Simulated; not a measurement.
# F3GeH5Si: the cost of one run

All numbers below are computed with an electronic-structure code (RKS PBE-D4/def2-SVP).

1 further run of the same task is left out (it didn't finish).

## Step 1: The starting structure

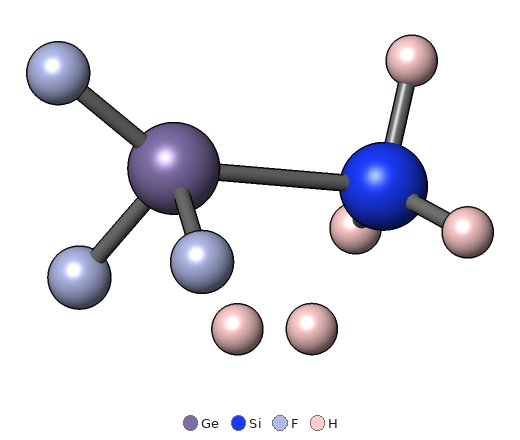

Start, viewed from a chosen angle; germanium purple, silicon blue, fluorine light blue, hydrogen pink.

As a file:

```xyz
10

Ge   -1.0597   -0.7688   -0.0013
Si    0.4713    1.4540   -0.0695
F    -0.2670   -1.9151   -1.2486
F    -0.3298   -1.6070    1.5086
F    -2.7476   -1.5049    0.0321
H     1.4126   -0.1708   -0.0052
H     0.9266   -1.0101    0.0518
H     1.1418    1.5876    1.2190
H     1.0438    1.4552   -1.4113
H    -0.5920    2.4799   -0.0756
```

## Step 2: Pulling towards end A

Springs on the bonds that form and break draw the guess towards this end; the thresholds are loose.

Input file input.yaml:

```yaml
crystal:
  periodic: [false, false, false]
  atoms:
    - { symbol: Ge, position_ang: [-1.0597, -0.7688, -0.0013] }
    - { symbol: Si, position_ang: [0.4713, 1.454, -0.0695] }
    - { symbol: F, position_ang: [-0.267, -1.9151, -1.2486] }
    - { symbol: F, position_ang: [-0.3298, -1.607, 1.5086] }
    - { symbol: F, position_ang: [-2.7476, -1.5049, 0.0321] }
    - { symbol: H, position_ang: [1.4126, -0.1708, -0.0052] }
    - { symbol: H, position_ang: [0.9266, -1.0101, 0.0518] }
    - { symbol: H, position_ang: [1.1418, 1.5876, 1.219] }
    - { symbol: H, position_ang: [1.0438, 1.4552, -1.4113] }
    - { symbol: H, position_ang: [-0.592, 2.4799, -0.0756] }
basis:
  gaussian: { orbitals: def2-SVP }
hamiltonian:
  xc: pbe
  dispersion: d4
relax:
  f_tol: 0.15
  max_steps: 25
  restrain:
    - { distance: [0, 6], at: 2.81, k: 30.0 }
    - { distance: [5, 1], at: 2.72, k: 30.0 }
    - { distance: [0, 1], at: 2.31, k: 30.0 }
    - { distance: [5, 6], at: 0.62, k: 30.0 }
```

Run with:

```console
> dft run input.yaml --threads 2 --pin off --max-ram 3072MiB --backend cpu --events-out ev --progress --plain --runs-dir out
```

What time and memory should one allow on 2 threads of Intel Xeon 6975P-C (Granite Rapids), shared host?

About 20 s, with a peak of 0.18 GiB.
